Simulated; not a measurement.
# Calculations on SiNH₆Cl

## 1. Relaxation

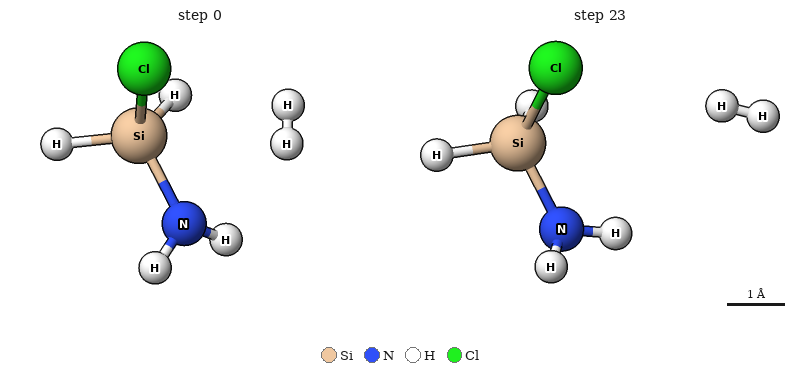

The structure of SiNH$_{6}$Cl before (left) and after (right) a relaxation, at one scale.

A ball-and-stick model, seen at a tilt.

The run was meant to prepare an end point of a later path (reaction) calculation, from a guessed geometry; whether the relaxed structure still is that end point isn't judged here.

All numbers below come from an electronic-structure code, RKS B3LYP/def2-SVP.

The input:
```yaml
crystal:
  periodic: [false, false, false]
  atoms:
    - { symbol: Si, position_ang: [-0.576649, 0.697687, 0.134851] }
    - { symbol: "N", position_ang: [0.278752, -0.639691, 0.933287] }
    - { symbol: H, position_ang: [-1.429624, 0.155614, -0.945568] }
    - { symbol: H, position_ang: [-1.391937, 1.492298, 1.093382] }
    - { symbol: Cl, position_ang: [0.746566, 2.091018, -0.685151] }
    - { symbol: H, position_ang: [0.995864, -0.969194, -1.258137] }
    - { symbol: H, position_ang: [0.735097, -0.66619, -1.834605] }
    - { symbol: H, position_ang: [0.544066, -0.564374, 1.910197] }
    - { symbol: H, position_ang: [0.097866, -1.597068, 0.651646] }
basis:
  gaussian: { orbitals: def2-SVP }
hamiltonian:
  xc: b3lyp
relax:
  f_tol: 0.03
  max_steps: 50
```

Run as
```bash
dft run input.yaml --threads 2 --pin off --max-ram 3072MiB --backend cpu --events-out ev --progress --plain --runs-dir out
```

Describe what moved and what it gained.

Answer. The energy falls by 38.5 kJ/mol in 20 accepted moves (23 points after the start). Largest force component: 2.2 eV/Å at the start, 0.011 eV/Å at the end. The line search rejected the trial steps at points 8, 10, 14 of the run, counted from 0. The forces were under the threshold at step 13 (counted from 0), but the run went on from there. H7 moves most after the best rigid fit: 1.50 Å. By element the largest moves are H 1.50 Å, N 0.60 Å, Cl 0.47 Å, Si 0.44 Å. Near-neighbour distances that change, for instance: H6–H7 0.702 → 0.762 Å, Si1–N2 1.777 → 1.718 Å, Si1–Cl5 2.089 → 2.105 Å, Si1–H4 1.488 → 1.483 Å. Bond angles that change, for instance: N2–Si1–H4 112.1° → 108.3°, N2–Si1–Cl5 111.9° → 115.1°, H3–Si1–H4 110.5° → 113.1°. Cost: 46 s on 2 threads of Intel(R) Xeon(R) Platinum 8259CL CPU @ 2.50GHz (Skylake/Cascade Lake) (shared host), peak memory 0.17 GiB.

Limits of the set-up: the start holds two separate molecules, 2.2 Å apart at their closest, whose relative position is a soft coordinate and is computed without a dispersion correction.

## 2. Relaxation

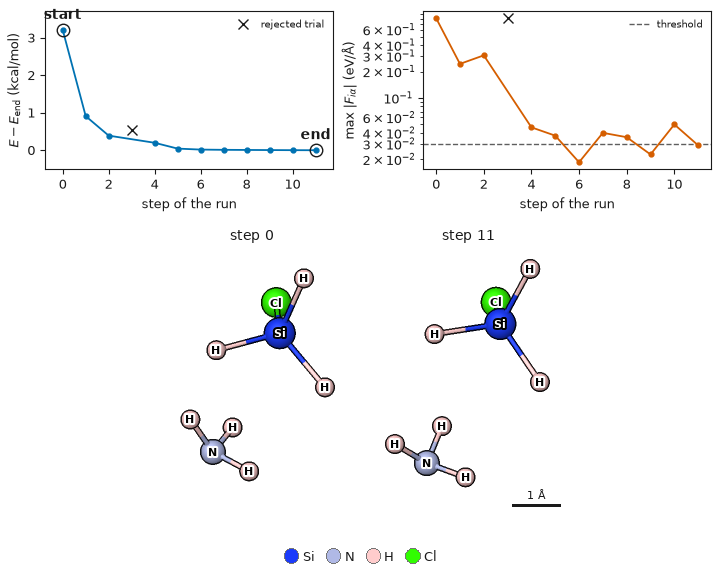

First and last geometry of a relaxation of SiNH$_{6}$Cl, with the history of the run. The picture is a ball-and-stick view, seen from a free direction.

The run was meant to prepare an end point of a later path (reaction) calculation, from a guessed geometry; whether the relaxed structure still is that end point isn't judged here.

All numbers below come from RKS B3LYP/def2-SVP.

Input file:
```yaml
crystal:
  periodic: [false, false, false]
  atoms:
    - { symbol: Si, position_ang: [-0.751454, 0.740278, -0.71271] }
    - { symbol: "N", position_ang: [1.006175, -1.248653, 0.947763] }
    - { symbol: H, position_ang: [-1.621336, 1.495278, -1.655756] }
    - { symbol: H, position_ang: [-1.545529, 0.370015, 0.485234] }
    - { symbol: Cl, position_ang: [0.793776, 2.028116, -0.164592] }
    - { symbol: H, position_ang: [0.923493, -1.267847, -0.067176] }
    - { symbol: H, position_ang: [-0.208769, -0.422935, -1.37726] }
    - { symbol: H, position_ang: [1.331534, -0.319833, 1.209871] }
    - { symbol: H, position_ang: [0.072111, -1.37432, 1.334526] }
basis:
  gaussian: { orbitals: def2-SVP }
hamiltonian:
  xc: b3lyp
relax:
  f_tol: 0.03
  max_steps: 50
```

Run as
```bash
dft run input.yaml --threads 2 --pin off --max-ram 3072MiB --backend cpu --events-out ev --progress --plain --runs-dir out
```

### Read the history and describe the run.

It converged. The largest move after the best rigid fit is that of H6, 0.58 Å. By element the largest moves are H 0.58 Å, N 0.30 Å, Si 0.24 Å, Cl 0.10 Å. Some distances before and after: Si1–H7 1.445 → 1.485 Å. The energy falls by 3.21 kcal/mol in 10 accepted moves (11 points after the start). Largest force component: 0.81 eV/Å at the start, 0.029 eV/Å at the end. The line search rejected the trial step at point 3 of the run, counted from 0. The forces were under the threshold at step 6 (counted from 0), but the run went on from there.

| step | E − E(0), kcal/mol | largest force component, eV/Å | note |
| --- | --- | --- | --- |
| 0 | 0.00 | 0.8110 |  |
| 1 | -2.30 | 0.2446 |  |
| 2 | -2.82 | 0.3061 |  |
| 3 | -2.66 | 0.8165 | rejected |
| 4 | -3.01 | 0.0462 |  |
| 5 | -3.16 | 0.0372 |  |
| 6 | -3.19 | 0.0185 |  |
| 7 | -3.20 | 0.0400 |  |
| 8 | -3.20 | 0.0357 |  |
| 9 | -3.20 | 0.0227 |  |
| 10 | -3.21 | 0.0499 |  |
| 11 | -3.21 | 0.0288 |  |

## 3. Path

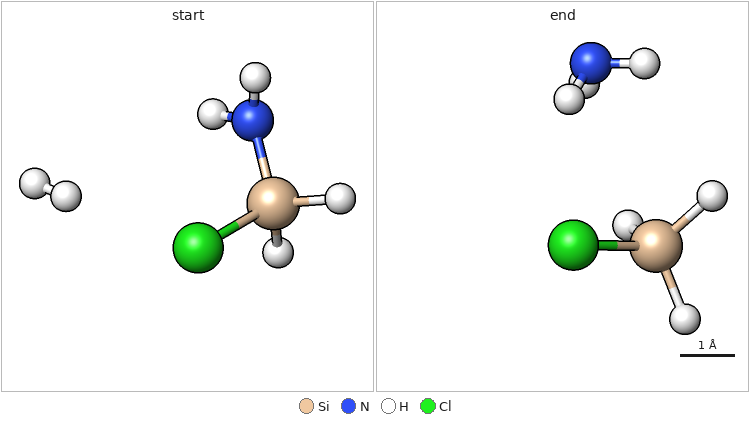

The two relaxed end points of a path for SiNH$_{6}$Cl, made up at the start of SiNH$_{4}$Cl and H2. The picture is a ball-and-stick view, seen at a tilt.

Level of theory: RKS B3LYP/def2-SVP.

Run with 5 movable images; climbing image; force threshold 0.05 eV/Å; iteration limit 60.

Start:
```xyz
9

Si   -0.8445    0.8189    0.4585
N    -0.2516   -0.6090    1.2075
H    -2.0446    0.4668   -0.3390
H    -1.1228    1.8203    1.5168
Cl    0.4953    1.7509   -0.8715
H     1.6092   -0.7887   -2.1278
H     1.8358   -1.4504   -2.4296
H     0.4697   -0.5472    1.9211
H    -0.1465   -1.4614    0.6639
```

End:
```xyz
9

Si   -0.9602    0.9090   -0.7327
N     1.2786   -1.3933    1.0123
H    -1.9123    1.7961   -1.4508
H    -1.6509    0.2417    0.4004
Cl    0.5851    2.0954    0.0093
H     1.2412   -1.6625    0.0278
H    -0.3984   -0.0939   -1.6735
H     1.4864   -0.3937    1.0296
H     0.3306   -1.4987    1.3776
```

Q: What barrier does the band find between them, and by what path?

A: The highest point, image 4, lies 2.18 eV above the start and 1.86 eV above the end; the end is at +0.32 eV relative to the start. Breaking: H6–H7 (0.76 → 1.10 at the top → 2.84 Å), Si1–N2 (1.72 → 1.90 at the top → 3.65 Å). Forming: N2–H6 (3.82 → 1.25 at the top → 1.02 Å), Si1–H7 (4.55 → 1.83 at the top → 1.49 Å). The band is converged. At the top, the vibrational analysis gives one imaginary mode (1487i cm⁻¹), as a transition state must have.

Energies of the converged images:

```json
{"image": "0", "path (Å)": "0.00", "E (eV)": "0.000"}
{"image": "1", "path (Å)": "1.07", "E (eV)": "0.013"}
{"image": "2", "path (Å)": "2.13", "E (eV)": "0.125"}
{"image": "3", "path (Å)": "3.20", "E (eV)": "0.449"}
{"image": "4", "path (Å)": "4.27", "E (eV)": "2.182"}
{"image": "5", "path (Å)": "6.28", "E (eV)": "0.470"}
{"image": "6", "path (Å)": "8.29", "E (eV)": "0.319"}
```

The geometry at the top of the path:

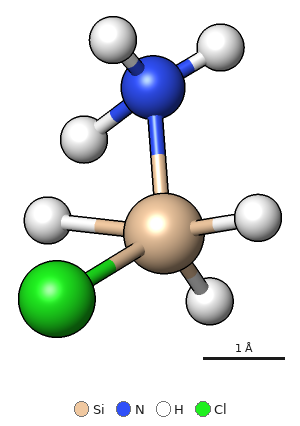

Limits of the set-up: the start holds two separate molecules, 3.0 Å apart at their closest, whose relative position is a soft coordinate and is computed without a dispersion correction.
